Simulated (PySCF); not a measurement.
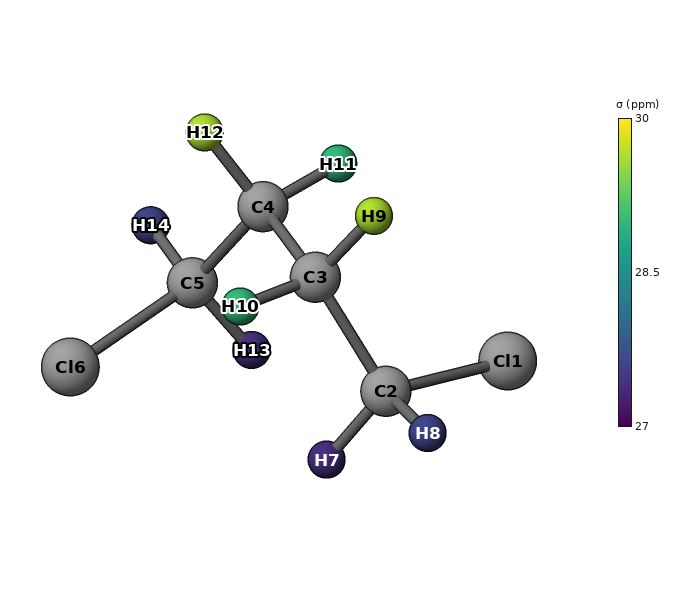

Atoms are coloured by their isotropic NMR shieldings (H only, the others grey). The computed structure is the end point of a PBE0-D3(BJ)/def2-SVP optimisation. No frequency run is at hand to confirm it as a minimum. Level of theory: GIAO KT3/pcSseg-2 NMR shielding, non-relativistic, gas phase (PySCF 2.14.0).

List the isotropic NMR shieldings of the H atoms.

```
atom  σ (ppm)
  H7    27.41
  H8    27.62
  H9    29.62
 H10    28.99
 H11    28.98
 H12    29.62
 H13    27.41
 H14    27.61
```

Time and hardware: the KT3/pcSseg-2 NMR shielding run behind this (14 atoms in its input) took 77 s (wall time) on one thread (processor not recorded).
